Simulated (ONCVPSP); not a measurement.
# Pseudopotential generation for Mo: ONCV, LDA (Perdew-Wang 92)

Do these settings give a usable potential? It is generated, then checked for transferability, scattering, ghosts and hardness.

Method: ONCVPSP 4.0.1.1 (patched build), LDA (Perdew-Wang 92), scalar-relativistic.

## 1. Starting point

The settings as typed:

```json
{
  "element": "molybdenum (Mo, Z = 42)",
  "type": "optimised norm-conserving Vanderbilt (ONCV)",
  "frozen core": "[Ar] 3d10",
  "valence charge": "14",
  "reference configuration": "4s2 4p6 4d5 5s1",
  "partial waves": "4s+5s: rc 1.60 bohr, ncon 4, nbas 7, qcut 5.8 1/bohr, 2 projectors; 4p: rc 1.35 bohr, ncon 4, nbas 7, qcut 6 1/bohr, 2 projectors, debl 2.1 Ha; 4d: rc 2.25 bohr, ncon 4, nbas 9, qcut 7.3 1/bohr, 1 projector",
  "local potential": "polynomial inside 1.05 bohr (lpopt 4, dvloc0 4 Ha)",
  "core correction": "Teter function, parameters optimised by the program"
}
```

The nodes and maxima of the atom's own shells, from an earlier all-electron run, set the scale for the radii.

All-electron outer shells of the reference configuration (LDA (PZ), scalar-relativistic, ld1.x):

```
shell  level (eV)  outermost node (bohr)  outermost maximum (bohr)
   3d     -221.32                      –                      0.32
   4s      -64.42                   0.51                      0.99
   4p      -38.59                   0.52                      1.06
   5s       -4.33                   1.34                      2.93
   4d       -3.94                   0.53                      1.38
   5p       -1.16                   1.54                      4.05
```

## 2. The generation run

Contents of Mo.dat:

```
# ATOM AND REFERENCE CONFIGURATION
# atsym  z   nc   nv     iexc    psfile
  Mo 42.00    6    4  -001012      upf
#
#   n    l    f
    1    0    2.00
    2    0    2.00
    2    1    6.00
    3    0    2.00
    3    1    6.00
    3    2   10.00
    4    0    2.00
    4    1    6.00
    4    2    5.00
    5    0    1.00
#
# PSEUDOPOTENTIAL AND OPTIMIZATION
# lmax
    2
#
#   l,   rc,      ep,       ncon, nbas, qcut
    0    1.60    0.00    4    7    5.80
    1    1.35    0.00    4    7    6.00
    2    2.25    0.00    4    9    7.30
#
# LOCAL POTENTIAL
# lloc, lpopt,  rc(5),   dvloc0
    4    4    1.05    4.00
#
# VANDERBILT-KLEINMAN-BYLANDER PROJECTORs
# l, nproj, debl
    0    2    3.70
    1    2    2.10
    2    1    2.00
#
# MODEL CORE CHARGE
# icmod, fcfact, rcfact
    4    0.40    0.00
#
# LOG DERIVATIVE ANALYSIS
# epsh1, epsh2, depsh
   -4.00    5.00    0.02
#
# OUTPUT GRID
# rlmax, drl
    6.00    0.01
#
# TEST CONFIGURATIONS
# ncnf
    4
# nvcnf
#   n    l    f
    4
    4    0    2.00
    4    1    6.00
    4    2    5.00
    5    0    0.00
#
    4
    4    0    2.00
    4    1    6.00
    4    2    4.00
    5    0    0.00
#
    4
    4    0    2.00
    4    1    6.00
    4    2    3.00
    5    0    0.00
#
    5
    4    0    2.00
    4    1    6.00
    4    2    4.00
    5    0    1.00
    5    1    1.00
#
```

Command:

```
$ oncvpsp.x < Mo.dat > Mo.out
```

What the program wrote to Mo.out (without the consistency checks and plot data):

```text
ONCVPSP  (Optimized Norm-Conservinng Vanderbilt PSeudopotential)
scalar-relativistic version 4.0.1.1, modified

#   n    l    f        energy (Ha)
    1    0    2.00    -7.2745945E+02
    2    0    2.00    -1.0276783E+02
    2    1    6.00    -9.1942057E+01
    3    0    2.00    -1.7471346E+01
    3    1    6.00    -1.3923987E+01
    3    2   10.00    -8.1328390E+00
    4    0    2.00    -2.3675632E+00
    4    1    6.00    -1.4181508E+00
    4    2    5.00    -1.4452442E-01
    5    0    1.00    -1.5883059E-01

Reference configufation results
  iterations    26
  all-electron total energy (Ha)   -4.04441928D+03

Begin loop to  construct optimized pseudo wave functions
and semi-local pseudopoentials for all angular momenta

Calculating optimized projector #   1

 for l=   0

    Fraction of norm inside rc  0.895054
    Optimizing pswf for qcut=   5.81 a_B^-1,  ecut=  16.89 Ha
    Residual kinetic energy error=  8.46D-04 Ha

    Energy error per electron        Cutoff
         Ha          eV             Ha
         0.01000     0.27211       12.22
         0.00100     0.02721       16.82
         0.00010     0.00272       44.66
         0.00001     0.00027       55.49

Calculating optimized projector #   2

 for l=   0

    Fraction of norm inside rc  0.039564
    Optimizing pswf for qcut=   5.81 a_B^-1,  ecut=  16.89 Ha
    Residual kinetic energy error=  3.12D-04 Ha

    Energy error per electron        Cutoff
         Ha          eV             Ha
         0.01000     0.27211        8.12
         0.00100     0.02721       14.57
         0.00010     0.00272       25.05
         0.00001     0.00027       52.79

   Wellstate for l =  1  n =  5
     eigenvalue =   0.6818
     asymptotic potential =   1.1818
     half-point radius =  2.6906

Calculating optimized projector #   1

 for l=   1

    Fraction of norm inside rc  0.647912
    Optimizing pswf for qcut=   6.00 a_B^-1,  ecut=  18.03 Ha
    Residual kinetic energy error=  4.01D-03 Ha

    Energy error per electron        Cutoff
         Ha          eV             Ha
         0.01000     0.27211        9.60
         0.00100     0.02721       56.01
         0.00010     0.00272       78.87
         0.00001     0.00027      104.32

Calculating optimized projector #   2

 for l=   1

    Fraction of norm inside rc  0.111058
    Optimizing pswf for qcut=   6.00 a_B^-1,  ecut=  18.03 Ha
    Residual kinetic energy error=  2.10D-03 Ha

    Energy error per electron        Cutoff
         Ha          eV             Ha
         0.01000     0.27211        8.85
         0.00100     0.02721       21.50
         0.00010     0.00272       48.78
         0.00001     0.00027       82.85

Calculating optimized projector #   1

 for l=   2

    Fraction of norm inside rc  0.684496
    Optimizing pswf for qcut=   7.30 a_B^-1,  ecut=  26.62 Ha
    Residual kinetic energy error=  6.31D-08 Ha

    Energy error per electron        Cutoff
         Ha          eV             Ha
         0.01000     0.27211       12.66
         0.00100     0.02721       16.56
         0.00010     0.00272       19.71
         0.00001     0.00027       22.21

Construct Vanderbilt / Kleinmman-Bylander projectors

B matrix Hermiticity error, ll=   0
   1   2    1.9460E-04

  Orthonormal projector coefficients  8.2853E+00  2.1914E+00

B matrix Hermiticity error, ll=   1
   1   2    2.9978E-04

  Orthonormal projector coefficients  5.9154E+00  2.3332E+00

Model core correction analysis
  based on d2Exc/dn_idn_j

d2excae - all-electron derivatives

   -3.098014D-02   -2.789254D-02   -1.466273D-02   -2.030657D-03
   -2.789270D-02   -2.643146D-02   -1.604415D-02   -2.748022D-03
   -1.466295D-02   -1.604426D-02   -1.691805D-02   -1.103924D-02
   -2.030663D-03   -2.747903D-03   -1.103537D-02   -2.519531D-02

d2excps - pseudofunction derivatives with no core correction

   -4.082675D-02   -3.365057D-02   -1.605464D-02   -2.888858D-03
   -3.365133D-02   -3.107304D-02   -1.766748D-02   -3.180472D-03
   -1.605503D-02   -1.766768D-02   -1.780007D-02   -1.112178D-02
   -2.889075D-03   -3.180383D-03   -1.111791D-02   -2.526704D-02

rms 2nd derivative error    3.505414E-03

rmatch, rhocmatch    0.7621   10.7704

Coarse scan for minimum error
  matrix elements: rms 2nd-derivative errors (mHa)
  column index : amplitude prefactor to rhocmatch
  row index : scale prefactor to rmatch

         1.500  2.000  2.500  3.000  3.500  4.000  4.500  5.000  5.500  6.000

  1.0    2.631  2.460  2.313  2.184  2.068  1.964  1.868  1.780  1.698  1.622
  1.1    2.393  2.172  1.982  1.815  1.666  1.532  1.409  1.297  1.194  1.098
  1.2    2.122  1.845  1.606  1.397  1.212  1.046  0.898  0.766  0.650  0.551
  1.3    1.821  1.480  1.189  0.937  0.718  0.534  0.397  0.331  0.354  0.440
  1.4    1.491  1.083  0.739  0.457  0.283  0.324  0.496  0.690  0.881  1.064
  1.5    1.137  0.662  0.301  0.290  0.563  0.849  1.119  1.371  1.605  1.824
  1.6    0.766  0.268  0.386  0.784  1.160  1.504  1.819  2.108  2.376  2.626
  1.7    0.407  0.379  0.893  1.371  1.801  2.189  2.543  2.866  3.164  3.440
  1.8    0.266  0.837  1.442  1.978  2.454  2.882  3.270  3.623  3.947  4.246
  1.9    0.576  1.328  1.999  2.586  3.104  3.567  3.983  4.361  4.707  5.024

Nelder-Mead iteration
 converged in  21 steps
amplitude prefactor, scale prefactor
    2.0714    1.6193

Optimized Teter model core charge

d2excps - pseudofunction derivatives with core correction

   -3.114148D-02   -2.768469D-02   -1.429567D-02   -2.185521D-03
   -2.768475D-02   -2.676421D-02   -1.622210D-02   -2.793592D-03
   -1.429578D-02   -1.622217D-02   -1.722942D-02   -1.102521D-02
   -2.185521D-03   -2.793468D-03   -1.102133D-02   -2.521083D-02

rms 2nd derivative error    2.100235E-04

Pseudoatom total energy  -68.420557

Diagnostic tests using Vanderbilt-Kleinman-Bylander pseudopotentials
  1 or more projectors used as specified by nproj input data

   l    rcore       rmatch      e in        delta e   norm test  slope test

   0   1.6000541   1.6486352  -2.3675632  -0.0000010   1.0001454   1.0001461
   0   1.6000541   1.6486352  -0.1588306   0.0000038   1.0000472   1.0000408

   1   1.3532910   1.3943799  -1.4181508  -0.0000157   1.0001256   1.0001537
   1   1.3532910   1.3943799   0.6818492   0.0000029   1.0003487   1.0003487

   2   2.2501919   2.3185126  -0.1445244  -0.0000005   0.9999997   1.0000037

 Testing for bound ghosts
   n   l    E NL Schr. Eq   E Basis Diag.   E Cutoff

   1   0       -2.367564       -2.367550     74.08
   2   0       -0.158827       -0.056308     74.08

   2   1       -1.418167       -1.417610    121.30

   3   2       -0.144525       -0.142982     68.04

 Testing for highly-localized positive-energy ghosts
       l    <radius>/rc     E Basis Diag.   E Cutoff

       0        0.961141        9.411860     74.08  WARNING - GHOST(+)

Test configuration 0

   n   l     f        eae           eps        diff
   1   0  2.0000 -727.45945105
   2   0  2.0000 -102.76783304
   2   1  6.0000  -91.94205732
   3   0  2.0000  -17.47134622
   3   1  6.0000  -13.92398728
   3   2 10.0000   -8.13283902
   4   0  2.0000   -2.36756320   -2.36756420   -9.97D-07
   4   1  6.0000   -1.41815083   -1.41816655   -1.57D-05
   4   2  5.0000   -0.14452442   -0.14452492   -4.99D-07
   5   0  1.0000   -0.15883059   -0.15882680    3.79D-06

    Total energies and differences
      AE_ref= -4.04441928D+03  AE_tst= -4.04441928D+03  dif=  0.00D+00
      PS_ref= -6.84205571D+01  PS_tst= -6.84205571D+01  dif= -1.42D-13
      PSP excitation error=  1.42D-13

Test configuration 1

   n   l     f        eae           eps        diff
   1   0  2.0000 -727.71109662
   2   0  2.0000 -103.01559804
   2   1  6.0000  -92.19009425
   3   0  2.0000  -17.72022249
   3   1  6.0000  -14.17284827
   3   2 10.0000   -8.38138147
   4   0  2.0000   -2.61900844   -2.61993868   -9.30D-04
   4   1  6.0000   -1.67066801   -1.67107247   -4.04D-04
   4   2  5.0000   -0.39170803   -0.39172978   -2.17D-05

    Total energies and differences
      AE_ref= -4.04441928D+03  AE_tst= -4.04415550D+03  dif=  2.64D-01
      PS_ref= -6.84205571D+01  PS_tst= -6.81567123D+01  dif=  2.64D-01
      PSP excitation error= -6.10D-05

Test configuration 2

   n   l     f        eae           eps        diff
   1   0  2.0000 -728.14659595
   2   0  2.0000 -103.45544165
   2   1  6.0000  -92.62956631
   3   0  2.0000  -18.15775274
   3   1  6.0000  -14.61036340
   3   2 10.0000   -8.81934095
   4   0  2.0000   -3.04557726   -3.04607543   -4.98D-04
   4   1  6.0000   -2.09099591   -2.09125256   -2.57D-04
   4   2  4.0000   -0.77384538   -0.77380672    3.87D-05

    Total energies and differences
      AE_ref= -4.04441928D+03  AE_tst= -4.04357849D+03  dif=  8.41D-01
      PS_ref= -6.84205571D+01  PS_tst= -6.75796819D+01  dif=  8.41D-01
      PSP excitation error= -8.35D-05

Test configuration 3

   n   l     f        eae           eps        diff
   1   0  2.0000 -728.66601074
   2   0  2.0000 -103.98161505
   2   1  6.0000  -93.15524050
   3   0  2.0000  -18.67785828
   3   1  6.0000  -15.13042483
   3   2 10.0000   -9.34027545
   4   0  2.0000   -3.54196536   -3.54138593    5.79D-04
   4   1  6.0000   -2.57763578   -2.57709475    5.41D-04
   4   2  3.0000   -1.21686539   -1.21605608    8.09D-04

    Total energies and differences
      AE_ref= -4.04441928D+03  AE_tst= -4.04258764D+03  dif=  1.83D+00
      PS_ref= -6.84205571D+01  PS_tst= -6.65891342D+01  dif=  1.83D+00
      PSP excitation error=  2.17D-04

Test configuration 4

   n   l     f        eae           eps        diff
   1   0  2.0000 -727.61185797
   2   0  2.0000 -102.92655608
   2   1  6.0000  -92.10020003
   3   0  2.0000  -17.62849038
   3   1  6.0000  -14.08112416
   3   2 10.0000   -8.29048301
   4   0  2.0000   -2.51706440   -2.51615778    9.07D-04
   4   1  6.0000   -1.56268516   -1.56233911    3.46D-04
   4   2  4.0000   -0.25946868   -0.25940460    6.41D-05
   5   0  1.0000   -0.21829758   -0.21828748    1.01D-05
   5   1  1.0000   -0.08168211   -0.08169110   -8.99D-06

    Total energies and differences
      AE_ref= -4.04441928D+03  AE_tst= -4.04428100D+03  dif=  1.38D-01
      PS_ref= -6.84205571D+01  PS_tst= -6.82823480D+01  dif=  1.38D-01
      PSP excitation error=  7.06D-05
```

Run time: 5 s. Hardware: 1 thread of Intel Xeon 6975P-C, shared host.

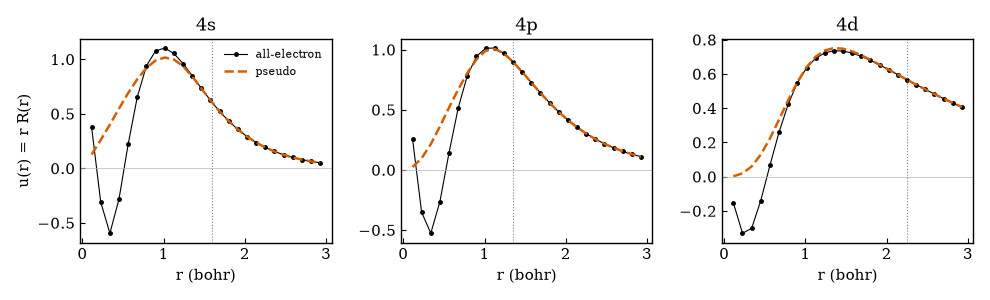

All-electron and pseudo partial waves (4s, 4p, 4d), with the matching radii dotted. The curves join 26 sampled radii, too few to resolve the innermost nodes.

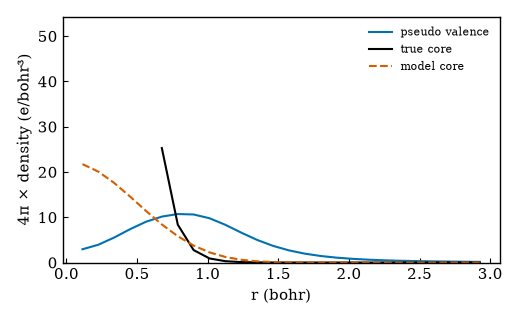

Valence density, true core and model core. The true core is left out near the nucleus, where the program caps it.

## 3. Transferability, from the output's test configurations

Excitation and ionisation energies from 4s2 4p6 4d5 5s1, with the error of the potential.

```tsv
valence configuration	charge	ΔE all-electron (eV)	error AE − PS (meV)
4s2 4p6 4d5 5s0	+1	7.178	-1.7
4s2 4p6 4d4 5s0	+2	22.879	-2.3
4s2 4p6 4d3 5s0	+3	49.841	+5.9
4s2 4p6 4d4 5s1 5p1	0	3.763	+1.9
```

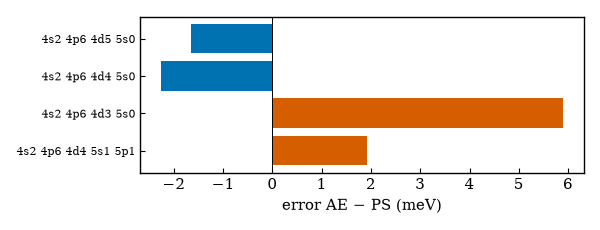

Error of the potential in each test configuration.

## 4. Does it scatter like the atom?

Taken from the files of the generation run. The phase is arctan(r·R′/R) of the radial function R, unwrapped, with energies in Ha. A pole is an energy at which the radial function vanishes at the test radius. The pseudo phase is shifted by a multiple of π to meet the all-electron one at the reference energy. Levels narrower than the energy grid can be missing from the poles. The last column is the largest difference on the grid between −0.5 and +0.5 Ha.

| channel | radius (bohr) | reference (Ha) | poles AE | poles PS | window around the reference with phases within 0.05 rad (Ha) | largest difference near zero (rad) |
| --- | --- | --- | --- | --- | --- | --- |
| s | 1.62 | -0.16 | -1.60 | -1.60 | the whole range | 0.000 |
| p | 1.37 | -1.42 | 1.05 | 1.05 | the whole range | 0.000 |
| d | 2.28 | -0.14 | 0.33, 4.43 | 0.33, 4.58 | below 1.5 | 0.001 |

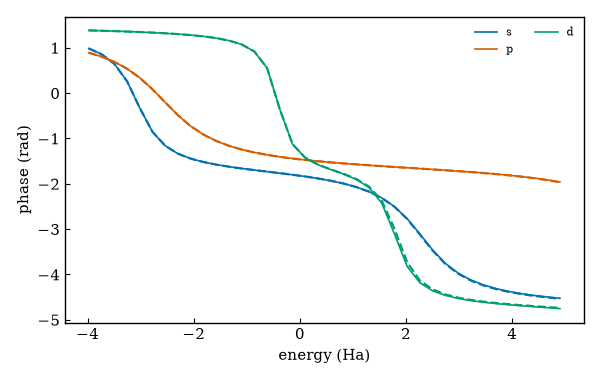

All-electron (solid) and pseudo (dashed) phases against energy.

## 5. Plane-wave cutoff and ghosts

Read off the output, the cutoffs (Ha) at which the residual kinetic energy of the hardest occupied pseudo-wave falls to 1 and 0.1 mHa per electron: 56 Ha and 79 Ha.

The program's own ghost test: no bound ghost flagged; GHOST(+) flagged for s at 256.1 eV.

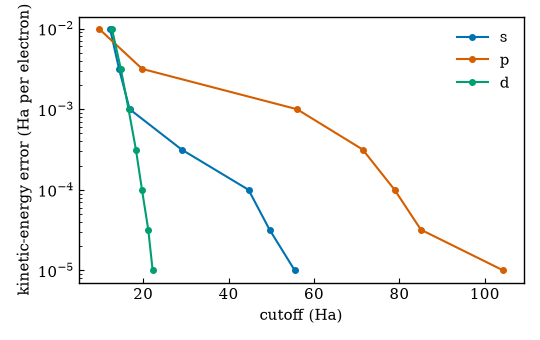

Convergence profile of the first projector's wave in each channel.

## 6. Outcome

```
                                                quantity                          value
  cutoffs for 1 and 0.1 mHa per electron, occupied waves                56 Ha and 79 Ha
                                            bound ghosts                     none found
                                          GHOST(+) flags                    s at 256 eV
                            largest test error (AE − PS)  +5.9 meV, for 4s2 4p6 4d3 5s0
largest phase difference near zero energy, channels read                      0.001 rad
 rms error of d²Exc/dn², without and with the model core              3.51 and 0.21 mHa
```

**Reading.** By total energies transferability is good: the largest error is 5.9 meV on 49.8 eV, for 4s2 4p6 4d3 5s0. By its cutoff, 56 Ha for the looser tolerance, it is hard. At the looser tolerance the 4p wave is the slowest; 4s needs 17 Ha. It is free of bound ghosts as far as tested. Near zero energy the phases of the channels with partial waves agree within 0.001 rad. The program also flags highly localised states, GHOST(+) (s). These are tests on the free atom; a crystal test is still owed.
